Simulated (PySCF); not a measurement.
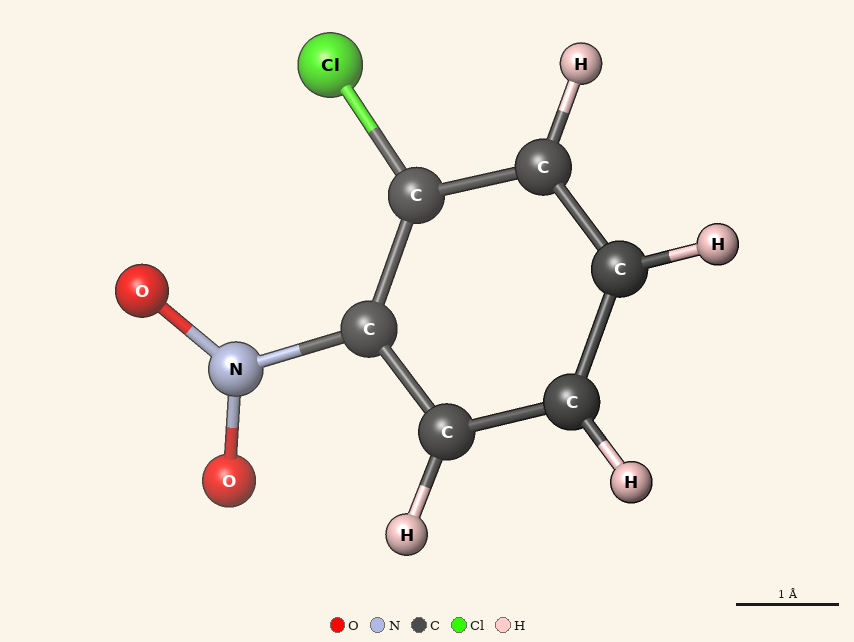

Distant atoms are faded towards the background colour. The geometry was computed by an optimisation with PBE0-D3(BJ)/def2-TZVP. No frequency run is at hand to confirm it as a minimum. Masses are those of the most abundant isotopes; constants are for the rigid equilibrium geometry.

**What kind of rotor is it, and what are its rotational constants in cm⁻¹?**

An asymmetric top (C1): A = 0.0508, B = 0.0414, C = 0.0237 cm⁻¹. Ray's parameter κ is 0.31, nearer the oblate limit.

The PBE0-D3(BJ)/def2-TZVP geometry optimisation behind this (14 atoms in its input) took 5.1 min of wall time on 2 threads of AMD EPYC 7R13, with a peak memory of 2.2 GiB. The host was shared with other jobs, which can slow a run.
